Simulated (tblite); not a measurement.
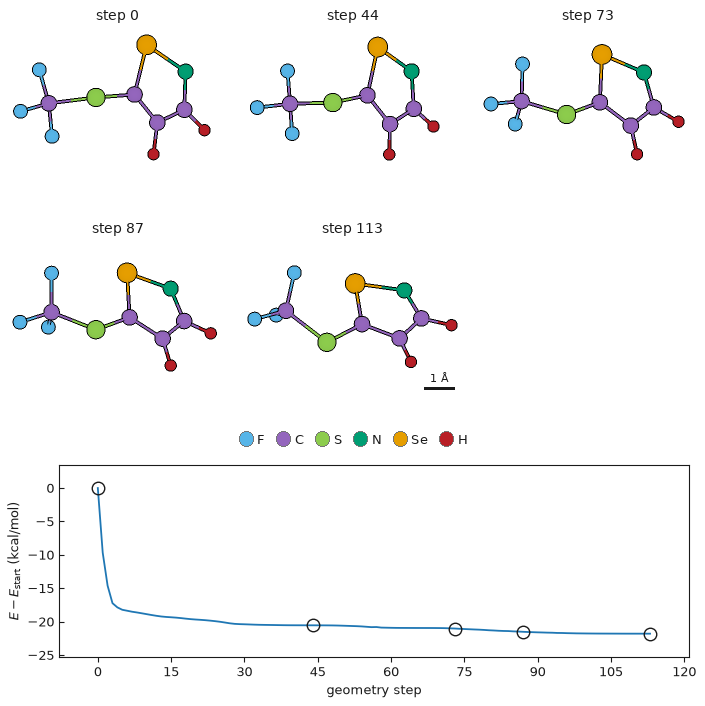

Frames of a relaxation of C$_{4}$H$_{2}$F$_{3}$NSSe, marked on the history of the run. Style: ball-and-stick. Shown at a tilt.

Computed with tblite, GFN2-xTB geometry optimisation, gas phase. 

Q: Describe the path.

A: The Se atom moves most after the best rigid fit: 1.54 Å. Largest moves by element: Se 1.54 Å, F 1.30 Å, S 1.14 Å, H 0.97 Å, N 0.67 Å, C 0.67 Å. Near-neighbour distances that change, for instance: N–Se 1.934 → 1.766 Å, C–F 1.388 → 1.322 Å, C–C 1.345 → 1.409 Å, C–H 1.117 → 1.075 Å. Bond angles that change, for instance: S–C–Se 115.7° → 127.0°, C–S–C 109.6° → 98.3°, S–C–C 131.8° → 123.5°. Among other motions, torsion angles change about C–S by about 90°. After 113 geometry steps the energy has fallen by 21.8 kcal/mol. The run took 6 s on 1 thread of Intel(R) Xeon(R) Processor @ 2.50GHz (shared host). From step 0 to 44: an F atom moves most (0.45 Å), energy −20.5 kcal/mol. From step 44 to 73: F and Se atoms move most (0.55 Å), energy −0.48 kcal/mol. From step 73 to 87: an F atom moves most (0.39 Å), energy −0.49 kcal/mol. From step 87 to 113: the Se atom moves most (0.60 Å), energy −0.28 kcal/mol.

| step | E − E(0), kcal/mol |
| --- | --- |
| 0 | 0.00 |
| 1 | -9.67 |
| 2 | -14.61 |
| 3 | -17.23 |
| 4 | -17.85 |
| 5 | -18.21 |
| 6 | -18.36 |
| 7 | -18.51 |
| 8 | -18.62 |
| 9 | -18.74 |
| 10 | -18.87 |
| 15 | -19.34 |
| 21 | -19.72 |
| 26 | -20.12 |
| 32 | -20.44 |
| 37 | -20.51 |
| 43 | -20.54 |
| 48 | -20.56 |
| 53 | -20.67 |
| 59 | -20.90 |
| 64 | -20.94 |
| 70 | -20.95 |
| 75 | -21.10 |
| 80 | -21.28 |
| 86 | -21.47 |
| 91 | -21.61 |
| 97 | -21.73 |
| 102 | -21.77 |
| 108 | -21.79 |
| 113 | -21.79 |
